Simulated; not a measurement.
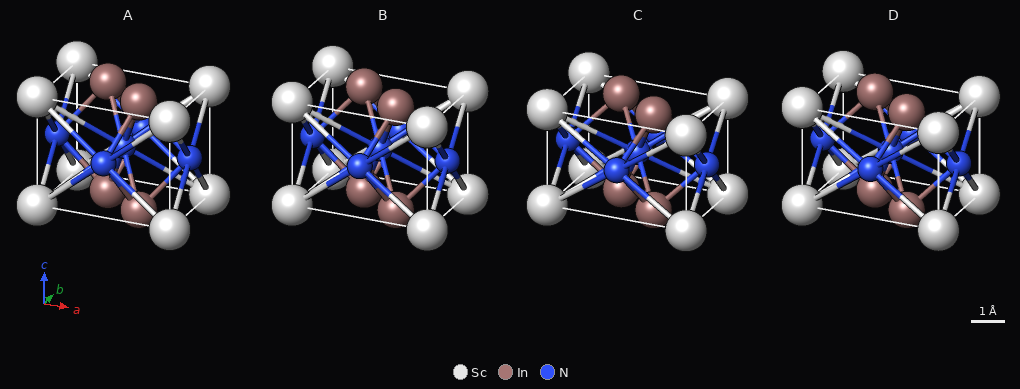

4 geometries from one relaxation of a crystal of ScIn₂N₃ (a generated structure, set up in P6/mmm) (coarse preliminary run), in shuffled order. Style: ball-and-stick. Shown: the cell of the calculation, slightly off an axis.

The calculation used an electronic-structure code, DFT PBE, scalar-relativistic, plane waves, PAW. Set-up: plane-wave cutoff 420 eV; k-point mesh 6 × 6 × 6; occupations gaussian; smearing width 0.1 eV; collinear spin; cell and atoms relaxed; force threshold 0.04 eV/Å; at most 70 steps.

**Put them in the order of the run, from the start to the converged end.**

A, B, D, C. They are steps 0, 1, 2, 7, at +196 meV per atom, +74.8 meV per atom, +8.9 meV per atom relative to the last. No atom moves by more than 0.005 Å relative to the cell. The volume changes by −3.2 %, with a = b 5.581 → 5.846 Å (+4.7 %), c 3.416 → 3.015 Å (−11.7 %). Among the contacts that change: Sc–Sc 3.416 → 3.015 Å, In–N 2.348 → 2.263 Å, N–Sc 3.272 → 3.289 Å. Among the angles between lasting bonds that change: In–N–In 86.7° → 96.5°, In–N–In 93.3° → 83.5°, N–In–N 93.3° → 83.5°. The space group stays P6/mmm (No. 191). After 5 accepted moves (7 points after the start) the energy has fallen by 196 meV per atom. All forces vanish by symmetry, so only the cell relaxes. Pressure: −4.08 GPa at the start and 0.02 GPa at the end. At 2 points the geometry stayed and the basis and grid were re-selected for the new cell (energy shift of 1.2 meV per atom at most each time). The program noted that the starting moments weren't kept. The run may lie on a higher electronic state than the lowest, so the end point isn't shown to be the ground-state structure. The run took 3.8 min on 1 thread of AMD EPYC (Zen 3) (shared host), peak memory 0.5 GiB.
